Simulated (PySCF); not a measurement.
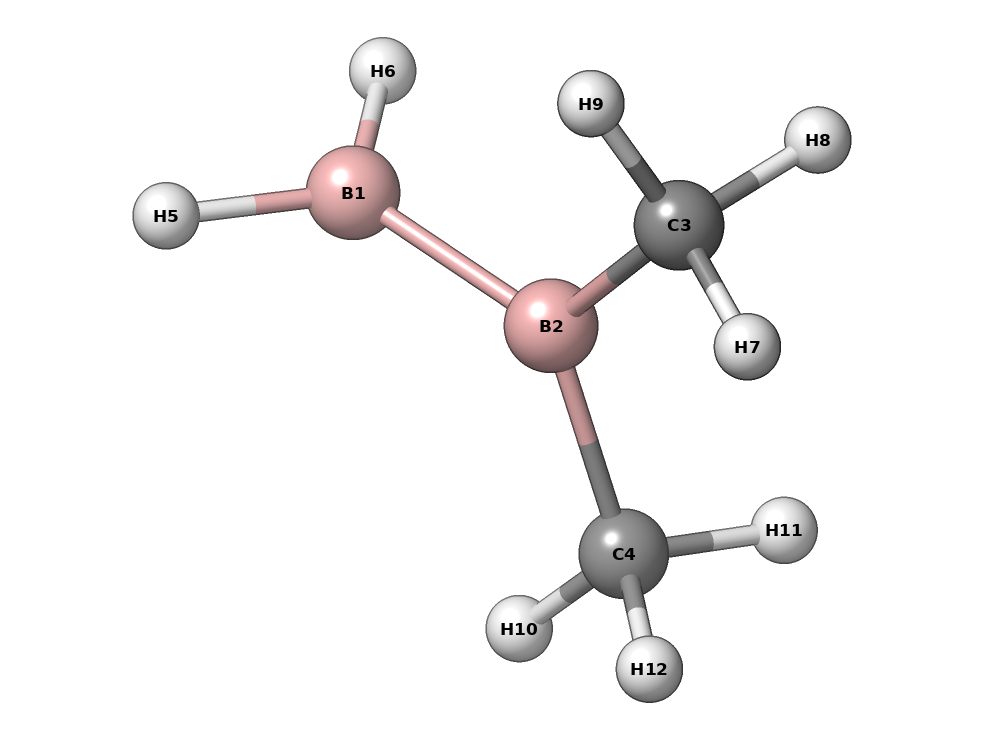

The geometry was computed by an optimisation with PBE0-D3(BJ)/def2-SVP. No frequency run is at hand to confirm it as a minimum. Level of theory: delta-SCF UKS PBE, pcX-2 on the ionised atom, pcseg-1 elsewhere, spin-free X2C (PySCF 2.14.0).

Give the core-electron binding energies (to vacuum) of B1 1s, B2 1s, C3 1s.

```json
{"atom": "B1", "level": "1s", "binding energy (eV)": "194.8"}
{"atom": "B2", "level": "1s", "binding energy (eV)": "194.5"}
{"atom": "C3", "level": "1s", "binding energy (eV)": "289.3"}
```

The PySCF run behind this (12 atoms in its input) took 8.8 s (wall time) on one thread of Arm Neoverse V2, with a peak memory of 0.42 GiB. The host was shared with other jobs.
